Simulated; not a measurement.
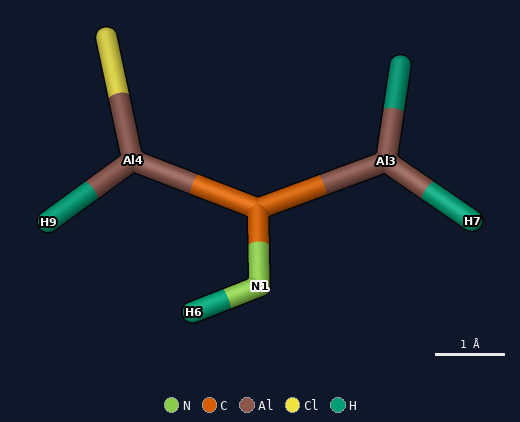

Fig. 1: The starting structure (stick view, seen at an oblique angle; atoms are numbered from 1 in the order of the input). Sticks mark near contacts.

**Molecular dynamics of CH₄Al₂ClN (part 1 of 5)**

The run: molecular dynamics of CH₄Al₂ClN. Method and program: UKS BLYP/def2-SVP.

It belongs to a series of runs on one base structure; here: dynamics from the highest image of the converged band. Figures and captions count atoms from 1; the log counts them from 0 in places.

### Input file
```yaml
crystal:
  periodic: [false, false, false]
  atoms:
    - { symbol: "N", position_ang: [-1.385185, -0.717432, 0.655749] }
    - { symbol: C, position_ang: [-0.308922, -0.119955, 0.209745] }
    - { symbol: Al, position_ang: [0.240552, 1.394206, 1.409114] }
    - { symbol: Al, position_ang: [0.463389, -0.853129, -1.495324] }
    - { symbol: Cl, position_ang: [2.216101, -0.129258, -2.467359] }
    - { symbol: H, position_ang: [-1.69939, -1.509608, 0.039835] }
    - { symbol: H, position_ang: [-0.599337, 1.672623, 2.733166] }
    - { symbol: H, position_ang: [1.500983, 2.297921, 1.021436] }
    - { symbol: H, position_ang: [-0.339691, -2.081767, -2.123562] }
magnetization:
  spin_polarized: true
basis:
  gaussian: { orbitals: def2-SVP }
hamiltonian:
  xc: blyp
md:
  timestep: 0.5
  n_steps: 173
  ensemble: nve
  temperature: 300.0
  initial_velocities: maxwell_boltzmann
  seed: 4446
```

Hardware: 2 threads of AMD EPYC (Zen 3), 16 GiB of memory available, shared host.

Run as:
```bash
dft run input.yaml --threads 2 --pin off --max-ram 3072MiB --backend cpu --events-out ev --progress --plain --runs-dir out
```

### What the program printed
```
Engine: dft, x86_64-unknown-linux-gnu
Functional definition: BLYP
  parameter beta = 0.0042
  parameter a = 0.04918
  parameter b = 0.132
  parameter c = 0.2533
  parameter d = 0.349
  exchange = b88_x(beta = beta)
  correlation = lyp_c(a = a, b = b, c = c, d = d)
1143 factors; their error is unknown
mean field evaluation 1: about -28288.9850 eV, gradient 4.0e1 eV
mean field evaluation 2: about -28196.7244 eV, gradient 1.1e2 eV
mean field evaluation 4: about -28296.5508 eV, gradient 1.6e1 eV
mean field evaluation 8: about -28297.8196 eV, gradient 7.9e-2 eV
mean field evaluation 16: about -28297.7493 eV, gradient 2.4e-5 eV
mean field -28297.74925383 eV, -1039.9231041749 hartree, gradient 2.4e-5 eV, S^2 0.000000; 0 other end points of the search recorded, 0 dependent functions left out
the calculation of the forces begins
reference -28297.74964568 eV, -1039.9231185752 hartree; 30, 30 occupied and 72, 72 virtual orbitals, 1143 factors
md step     0: t =     0.00 fs  T =   300.0 K  F+E_penalty+E_count = -28297.74925383 eV  E_kin = 0.271446 eV  conserved = -28297.47780783 eV  (33 SCF iters)
these checks for a lower state are left out or cut short: starts, cluster_reference, orbital_swaps, neighbouring_geometries, increment
1143 factors; their error is unknown
mean field -28297.74574774 eV, -1039.9229753285 hartree, gradient 1.7e-5 eV, S^2 0.000000; 0 other end points of the search recorded, 0 dependent functions left out
the calculation of the forces begins
reference -28297.74613956 eV, -1039.9229897278 hartree; 30, 30 occupied and 72, 72 virtual orbitals, 1143 factors
md step     1: t =     0.50 fs  T =   296.2 K  F+E_penalty+E_count = -28297.74574774 eV  E_kin = 0.267988 eV  conserved = -28297.47776011 eV  (35 SCF iters)
[... from here on the SCF iterations and repeated set-up lines of each step are left out, up to the last step ...]
md step     2: t =     1.00 fs  T =   285.3 K  F+E_penalty+E_count = -28297.73581176 eV  E_kin = 0.258153 eV  conserved = -28297.47765892 eV  (34 SCF iters)
md step     3: t =     1.50 fs  T =   269.1 K  F+E_penalty+E_count = -28297.72099233 eV  E_kin = 0.243462 eV  conserved = -28297.47753003 eV  (34 SCF iters)
md step     4: t =     2.00 fs  T =   249.7 K  F+E_penalty+E_count = -28297.70329390 eV  E_kin = 0.225895 eV  conserved = -28297.47739883 eV  (34 SCF iters)
md step     5: t =     2.50 fs  T =   229.3 K  F+E_penalty+E_count = -28297.68477524 eV  E_kin = 0.207489 eV  conserved = -28297.47728610 eV  (35 SCF iters)
md step     6: t =     3.00 fs  T =   210.0 K  F+E_penalty+E_count = -28297.66721536 eV  E_kin = 0.190010 eV  conserved = -28297.47720575 eV  (35 SCF iters)
md step     7: t =     3.50 fs  T =   193.1 K  F+E_penalty+E_count = -28297.65188413 eV  E_kin = 0.174719 eV  conserved = -28297.47716498 eV  (34 SCF iters)
md step     8: t =     4.00 fs  T =   179.3 K  F+E_penalty+E_count = -28297.63942571 eV  E_kin = 0.162262 eV  conserved = -28297.47716372 eV  (35 SCF iters)
md step     9: t =     4.50 fs  T =   168.7 K  F+E_penalty+E_count = -28297.62985976 eV  E_kin = 0.152665 eV  conserved = -28297.47719482 eV  (35 SCF iters)
md step    10: t =     5.00 fs  T =   160.8 K  F+E_penalty+E_count = -28297.62270111 eV  E_kin = 0.145457 eV  conserved = -28297.47724394 eV  (35 SCF iters)
md step    11: t =     5.50 fs  T =   154.6 K  F+E_penalty+E_count = -28297.61719291 eV  E_kin = 0.139902 eV  conserved = -28297.47729124 eV  (35 SCF iters)
md step    12: t =     6.00 fs  T =   149.5 K  F+E_penalty+E_count = -28297.61262098 eV  E_kin = 0.135305 eV  conserved = -28297.47731605 eV  (35 SCF iters)
md step    13: t =     6.50 fs  T =   145.1 K  F+E_penalty+E_count = -28297.60863149 eV  E_kin = 0.131326 eV  conserved = -28297.47730522 eV  (36 SCF iters)
md step    14: t =     7.00 fs  T =   141.6 K  F+E_penalty+E_count = -28297.60542525 eV  E_kin = 0.128164 eV  conserved = -28297.47726164 eV  (35 SCF iters)
md step    15: t =     7.50 fs  T =   139.8 K  F+E_penalty+E_count = -28297.60369845 eV  E_kin = 0.126490 eV  conserved = -28297.47720839 eV  (36 SCF iters)
md step    16: t =     8.00 fs  T =   140.5 K  F+E_penalty+E_count = -28297.60428025 eV  E_kin = 0.127099 eV  conserved = -28297.47718105 eV  (36 SCF iters)
md step    17: t =     8.50 fs  T =   144.1 K  F+E_penalty+E_count = -28297.60758866 eV  E_kin = 0.130379 eV  conserved = -28297.47720970 eV  (36 SCF iters)
md step    18: t =     9.00 fs  T =   150.2 K  F+E_penalty+E_count = -28297.61317971 eV  E_kin = 0.135880 eV  conserved = -28297.47729961 eV  (52 SCF iters)
md step    19: t =     9.50 fs  T =   157.2 K  F+E_penalty+E_count = -28297.61967002 eV  E_kin = 0.142244 eV  conserved = -28297.47742598 eV  (37 SCF iters)
md step    20: t =    10.00 fs  T =   163.1 K  F+E_penalty+E_count = -28297.62511315 eV  E_kin = 0.147567 eV  conserved = -28297.47754620 eV  (36 SCF iters)
md step    21: t =    10.50 fs  T =   165.8 K  F+E_penalty+E_count = -28297.62764736 eV  E_kin = 0.150026 eV  conserved = -28297.47762134 eV  (36 SCF iters)
md step    22: t =    11.00 fs  T =   164.1 K  F+E_penalty+E_count = -28297.62609743 eV  E_kin = 0.148465 eV  conserved = -28297.47763245 eV  (35 SCF iters)
md step    23: t =    11.50 fs  T =   157.7 K  F+E_penalty+E_count = -28297.62028347 eV  E_kin = 0.142701 eV  conserved = -28297.47758247 eV  (37 SCF iters)
md step    24: t =    12.00 fs  T =   147.5 K  F+E_penalty+E_count = -28297.61098112 eV  E_kin = 0.133489 eV  conserved = -28297.47749177 eV  (35 SCF iters)
md step    25: t =    12.50 fs  T =   135.1 K  F+E_penalty+E_count = -28297.59961918 eV  E_kin = 0.122233 eV  conserved = -28297.47738667 eV  (36 SCF iters)
md step    26: t =    13.00 fs  T =   122.2 K  F+E_penalty+E_count = -28297.58787146 eV  E_kin = 0.110580 eV  conserved = -28297.47729143 eV  (36 SCF iters)
md step    27: t =    13.50 fs  T =   110.6 K  F+E_penalty+E_count = -28297.57727057 eV  E_kin = 0.100047 eV  conserved = -28297.47722355 eV  (35 SCF iters)
md step    28: t =    14.00 fs  T =   101.4 K  F+E_penalty+E_count = -28297.56892247 eV  E_kin = 0.091730 eV  conserved = -28297.47719232 eV  (36 SCF iters)
md step    29: t =    14.50 fs  T =    95.2 K  F+E_penalty+E_count = -28297.56335121 eV  E_kin = 0.086152 eV  conserved = -28297.47719887 eV  (36 SCF iters)
md step    30: t =    15.00 fs  T =    92.0 K  F+E_penalty+E_count = -28297.56047569 eV  E_kin = 0.083238 eV  conserved = -28297.47723728 eV  (35 SCF iters)
md step    31: t =    15.50 fs  T =    91.1 K  F+E_penalty+E_count = -28297.55970502 eV  E_kin = 0.082410 eV  conserved = -28297.47729529 eV  (35 SCF iters)
md step    32: t =    16.00 fs  T =    91.5 K  F+E_penalty+E_count = -28297.56013710 eV  E_kin = 0.082781 eV  conserved = -28297.47735578 eV  (36 SCF iters)
md step    33: t =    16.50 fs  T =    92.2 K  F+E_penalty+E_count = -28297.56083602 eV  E_kin = 0.083437 eV  conserved = -28297.47739869 eV  (36 SCF iters)
md step    34: t =    17.00 fs  T =    92.5 K  F+E_penalty+E_count = -28297.56114706 eV  E_kin = 0.083740 eV  conserved = -28297.47740698 eV  (35 SCF iters)
md step    35: t =    17.50 fs  T =    92.4 K  F+E_penalty+E_count = -28297.56096389 eV  E_kin = 0.083591 eV  conserved = -28297.47737258 eV  (36 SCF iters)
md step    36: t =    18.00 fs  T =    92.3 K  F+E_penalty+E_count = -28297.56083724 eV  E_kin = 0.083532 eV  conserved = -28297.47730518 eV  (35 SCF iters)
md step    37: t =    18.50 fs  T =    93.5 K  F+E_penalty+E_count = -28297.56181271 eV  E_kin = 0.084580 eV  conserved = -28297.47723292 eV  (35 SCF iters)
md step    38: t =    19.00 fs  T =    97.0 K  F+E_penalty+E_count = -28297.56499082 eV  E_kin = 0.087798 eV  conserved = -28297.47719272 eV  (35 SCF iters)
md step    39: t =    19.50 fs  T =   103.6 K  F+E_penalty+E_count = -28297.57096403 eV  E_kin = 0.093752 eV  conserved = -28297.47721168 eV  (35 SCF iters)
md step    40: t =    20.00 fs  T =   112.9 K  F+E_penalty+E_count = -28297.57941058 eV  E_kin = 0.102121 eV  conserved = -28297.47728978 eV  (34 SCF iters)
md step    41: t =    20.50 fs  T =   123.4 K  F+E_penalty+E_count = -28297.58908901 eV  E_kin = 0.111689 eV  conserved = -28297.47740036 eV  (34 SCF iters)
md step    42: t =    21.00 fs  T =   133.4 K  F+E_penalty+E_count = -28297.59824848 eV  E_kin = 0.120746 eV  conserved = -28297.47750288 eV  (34 SCF iters)
md step    43: t =    21.50 fs  T =   141.1 K  F+E_penalty+E_count = -28297.60524526 eV  E_kin = 0.127681 eV  conserved = -28297.47756385 eV  (35 SCF iters)
md step    44: t =    22.00 fs  T =   145.3 K  F+E_penalty+E_count = -28297.60906228 eV  E_kin = 0.131493 eV  conserved = -28297.47756967 eV  (35 SCF iters)
md step    45: t =    22.50 fs  T =   145.9 K  F+E_penalty+E_count = -28297.60953552 eV  E_kin = 0.132009 eV  conserved = -28297.47752672 eV  (34 SCF iters)
md step    46: t =    23.00 fs  T =   143.5 K  F+E_penalty+E_count = -28297.60727009 eV  E_kin = 0.129816 eV  conserved = -28297.47745432 eV  (34 SCF iters)
md step    47: t =    23.50 fs  T =   139.2 K  F+E_penalty+E_count = -28297.60335121 eV  E_kin = 0.125976 eV  conserved = -28297.47737521 eV  (34 SCF iters)
md step    48: t =    24.00 fs  T =   134.5 K  F+E_penalty+E_count = -28297.59898883 eV  E_kin = 0.121680 eV  conserved = -28297.47730911 eV  (33 SCF iters)
md step    49: t =    24.50 fs  T =   130.3 K  F+E_penalty+E_count = -28297.59520048 eV  E_kin = 0.117930 eV  conserved = -28297.47727026 eV  (35 SCF iters)
md step    50: t =    25.00 fs  T =   127.5 K  F+E_penalty+E_count = -28297.59258601 eV  E_kin = 0.115321 eV  conserved = -28297.47726529 eV  (35 SCF iters)
md step    51: t =    25.50 fs  T =   125.9 K  F+E_penalty+E_count = -28297.59121852 eV  E_kin = 0.113925 eV  conserved = -28297.47729353 eV  (35 SCF iters)
md step    52: t =    26.00 fs  T =   125.2 K  F+E_penalty+E_count = -28297.59065513 eV  E_kin = 0.113308 eV  conserved = -28297.47734694 eV  (35 SCF iters)
md step    53: t =    26.50 fs  T =   124.5 K  F+E_penalty+E_count = -28297.59006923 eV  E_kin = 0.112659 eV  conserved = -28297.47741015 eV  (34 SCF iters)
md step    54: t =    27.00 fs  T =   122.7 K  F+E_penalty+E_count = -28297.58849966 eV  E_kin = 0.111038 eV  conserved = -28297.47746167 eV  (35 SCF iters)
md step    55: t =    27.50 fs  T =   119.0 K  F+E_penalty+E_count = -28297.58519192 eV  E_kin = 0.107714 eV  conserved = -28297.47747778 eV  (35 SCF iters)
md step    56: t =    28.00 fs  T =   113.3 K  F+E_penalty+E_count = -28297.57996506 eV  E_kin = 0.102525 eV  conserved = -28297.47744005 eV  (35 SCF iters)
md step    57: t =    28.50 fs  T =   106.3 K  F+E_penalty+E_count = -28297.57348470 eV  E_kin = 0.096139 eV  conserved = -28297.47734573 eV  (35 SCF iters)
md step    58: t =    29.00 fs  T =    99.5 K  F+E_penalty+E_count = -28297.56728911 eV  E_kin = 0.090075 eV  conserved = -28297.47721430 eV  (36 SCF iters)
md step    59: t =    29.50 fs  T =    95.5 K  F+E_penalty+E_count = -28297.56346450 eV  E_kin = 0.086377 eV  conserved = -28297.47708711 eV  (36 SCF iters)
md step    60: t =    30.00 fs  T =    96.1 K  F+E_penalty+E_count = -28297.56400331 eV  E_kin = 0.086992 eV  conserved = -28297.47701148 eV  (29 SCF iters)
md step    61: t =    30.50 fs  T =   102.9 K  F+E_penalty+E_count = -28297.57008195 eV  E_kin = 0.093064 eV  conserved = -28297.47701823 eV  (29 SCF iters)
md step    62: t =    31.00 fs  T =   115.5 K  F+E_penalty+E_count = -28297.58159373 eV  E_kin = 0.104488 eV  conserved = -28297.47710600 eV  (36 SCF iters)
md step    63: t =    31.50 fs  T =   132.5 K  F+E_penalty+E_count = -28297.59716844 eV  E_kin = 0.119925 eV  conserved = -28297.47724353 eV  (36 SCF iters)
md step    64: t =    32.00 fs  T =   151.7 K  F+E_penalty+E_count = -28297.61464625 eV  E_kin = 0.137259 eV  conserved = -28297.47738746 eV  (36 SCF iters)
md step    65: t =    32.50 fs  T =   170.5 K  F+E_penalty+E_count = -28297.63174365 eV  E_kin = 0.154241 eV  conserved = -28297.47750240 eV  (36 SCF iters)
md step    66: t =    33.00 fs  T =   186.8 K  F+E_penalty+E_count = -28297.64661024 eV  E_kin = 0.169039 eV  conserved = -28297.47757153 eV  (35 SCF iters)
md step    67: t =    33.50 fs  T =   199.5 K  F+E_penalty+E_count = -28297.65810902 eV  E_kin = 0.180514 eV  conserved = -28297.47759546 eV  (35 SCF iters)
md step    68: t =    34.00 fs  T =   208.0 K  F+E_penalty+E_count = -28297.66582352 eV  E_kin = 0.188239 eV  conserved = -28297.47758465 eV  (39 SCF iters)
md step    69: t =    34.50 fs  T =   212.6 K  F+E_penalty+E_count = -28297.66989602 eV  E_kin = 0.192342 eV  conserved = -28297.47755395 eV  (36 SCF iters)
md step    70: t =    35.00 fs  T =   213.6 K  F+E_penalty+E_count = -28297.67080280 eV  E_kin = 0.193287 eV  conserved = -28297.47751585 eV  (35 SCF iters)
md step    71: t =    35.50 fs  T =   211.8 K  F+E_penalty+E_count = -28297.66914793 eV  E_kin = 0.191668 eV  conserved = -28297.47747997 eV  (35 SCF iters)
md step    72: t =    36.00 fs  T =   207.8 K  F+E_penalty+E_count = -28297.66550475 eV  E_kin = 0.188052 eV  conserved = -28297.47745234 eV  (35 SCF iters)
md step    73: t =    36.50 fs  T =   202.1 K  F+E_penalty+E_count = -28297.66031786 eV  E_kin = 0.182883 eV  conserved = -28297.47743503 eV  (36 SCF iters)
md step    74: t =    37.00 fs  T =   195.0 K  F+E_penalty+E_count = -28297.65387094 eV  E_kin = 0.176445 eV  conserved = -28297.47742589 eV  (35 SCF iters)
md step    75: t =    37.50 fs  T =   186.7 K  F+E_penalty+E_count = -28297.64632744 eV  E_kin = 0.168910 eV  conserved = -28297.47741783 eV  (34 SCF iters)
md step    76: t =    38.00 fs  T =   177.3 K  F+E_penalty+E_count = -28297.63785001 eV  E_kin = 0.160451 eV  conserved = -28297.47739920 eV  (34 SCF iters)
md step    77: t =    38.50 fs  T =   167.4 K  F+E_penalty+E_count = -28297.62878522 eV  E_kin = 0.151428 eV  conserved = -28297.47735715 eV  (35 SCF iters)
md step    78: t =    39.00 fs  T =   157.6 K  F+E_penalty+E_count = -28297.61985890 eV  E_kin = 0.142575 eV  conserved = -28297.47728412 eV  (35 SCF iters)
md step    79: t =    39.50 fs  T =   149.3 K  F+E_penalty+E_count = -28297.61227858 eV  E_kin = 0.135092 eV  conserved = -28297.47718618 eV  (35 SCF iters)
md step    80: t =    40.00 fs  T =   144.3 K  F+E_penalty+E_count = -28297.60761994 eV  E_kin = 0.130532 eV  conserved = -28297.47708782 eV  (34 SCF iters)
md step    81: t =    40.50 fs  T =   144.1 K  F+E_penalty+E_count = -28297.60743499 eV  E_kin = 0.130408 eV  conserved = -28297.47702656 eV  (29 SCF iters)
md step    82: t =    41.00 fs  T =   149.9 K  F+E_penalty+E_count = -28297.61267218 eV  E_kin = 0.135636 eV  conserved = -28297.47703634 eV  (29 SCF iters)
md step    83: t =    41.50 fs  T =   161.4 K  F+E_penalty+E_count = -28297.62316244 eV  E_kin = 0.146035 eV  conserved = -28297.47712789 eV  (29 SCF iters)
md step    84: t =    42.00 fs  T =   177.0 K  F+E_penalty+E_count = -28297.63746047 eV  E_kin = 0.160180 eV  conserved = -28297.47728028 eV  (35 SCF iters)
md step    85: t =    42.50 fs  T =   194.2 K  F+E_penalty+E_count = -28297.65316466 eV  E_kin = 0.175714 eV  conserved = -28297.47745044 eV  (35 SCF iters)
md step    86: t =    43.00 fs  T =   210.0 K  F+E_penalty+E_count = -28297.66757510 eV  E_kin = 0.189981 eV  conserved = -28297.47759385 eV  (34 SCF iters)
md step    87: t =    43.50 fs  T =   221.8 K  F+E_penalty+E_count = -28297.67838529 eV  E_kin = 0.200703 eV  conserved = -28297.47768180 eV  (34 SCF iters)
md step    88: t =    44.00 fs  T =   228.2 K  F+E_penalty+E_count = -28297.68414319 eV  E_kin = 0.206436 eV  conserved = -28297.47770679 eV  (35 SCF iters)
md step    89: t =    44.50 fs  T =   228.5 K  F+E_penalty+E_count = -28297.68438680 eV  E_kin = 0.206709 eV  conserved = -28297.47767795 eV  (34 SCF iters)
md step    90: t =    45.00 fs  T =   223.1 K  F+E_penalty+E_count = -28297.67951631 eV  E_kin = 0.201904 eV  conserved = -28297.47761265 eV  (35 SCF iters)
md step    91: t =    45.50 fs  T =   213.3 K  F+E_penalty+E_count = -28297.67052861 eV  E_kin = 0.192999 eV  conserved = -28297.47752935 eV  (41 SCF iters)
md step    92: t =    46.00 fs  T =   200.3 K  F+E_penalty+E_count = -28297.65872394 eV  E_kin = 0.181280 eV  conserved = -28297.47744379 eV  (35 SCF iters)
md step    93: t =    46.50 fs  T =   185.8 K  F+E_penalty+E_count = -28297.64544570 eV  E_kin = 0.168077 eV  conserved = -28297.47736888 eV  (36 SCF iters)
md step    94: t =    47.00 fs  T =   170.8 K  F+E_penalty+E_count = -28297.63187151 eV  E_kin = 0.154558 eV  conserved = -28297.47731358 eV  (35 SCF iters)
md step    95: t =    47.50 fs  T =   156.5 K  F+E_penalty+E_count = -28297.61886576 eV  E_kin = 0.141582 eV  conserved = -28297.47728332 eV  (35 SCF iters)
md step    96: t =    48.00 fs  T =   143.3 K  F+E_penalty+E_count = -28297.60690129 eV  E_kin = 0.129624 eV  conserved = -28297.47727758 eV  (36 SCF iters)
md step    97: t =    48.50 fs  T =   131.3 K  F+E_penalty+E_count = -28297.59607552 eV  E_kin = 0.118787 eV  conserved = -28297.47728880 eV  (35 SCF iters)
md step    98: t =    49.00 fs  T =   120.4 K  F+E_penalty+E_count = -28297.58623907 eV  E_kin = 0.108937 eV  conserved = -28297.47730222 eV  (36 SCF iters)
md step    99: t =    49.50 fs  T =   110.4 K  F+E_penalty+E_count = -28297.57722918 eV  E_kin = 0.099929 eV  conserved = -28297.47729992 eV  (35 SCF iters)
md step   100: t =    50.00 fs  T =   101.5 K  F+E_penalty+E_count = -28297.56914026 eV  E_kin = 0.091871 eV  conserved = -28297.47726925 eV  (35 SCF iters)
md step   101: t =    50.50 fs  T =    94.3 K  F+E_penalty+E_count = -28297.56250231 eV  E_kin = 0.085290 eV  conserved = -28297.47721260 eV  (36 SCF iters)
md step   102: t =    51.00 fs  T =    89.6 K  F+E_penalty+E_count = -28297.55822489 eV  E_kin = 0.081073 eV  conserved = -28297.47715184 eV  (36 SCF iters)
md step   103: t =    51.50 fs  T =    88.6 K  F+E_penalty+E_count = -28297.55725109 eV  E_kin = 0.080131 eV  conserved = -28297.47711999 eV  (36 SCF iters)
md step   104: t =    52.00 fs  T =    91.6 K  F+E_penalty+E_count = -28297.56004800 eV  E_kin = 0.082904 eV  conserved = -28297.47714398 eV  (29 SCF iters)
md step   105: t =    52.50 fs  T =    98.3 K  F+E_penalty+E_count = -28297.56620739 eV  E_kin = 0.088981 eV  conserved = -28297.47722620 eV  (35 SCF iters)
```

The BLYP/def2-SVP dynamics run behind this (9 atoms in its input) took 9.7 min of wall time on 2 threads of AMD EPYC 7R13 (Zen 3). The machine was shared with other jobs. The program was a development build.
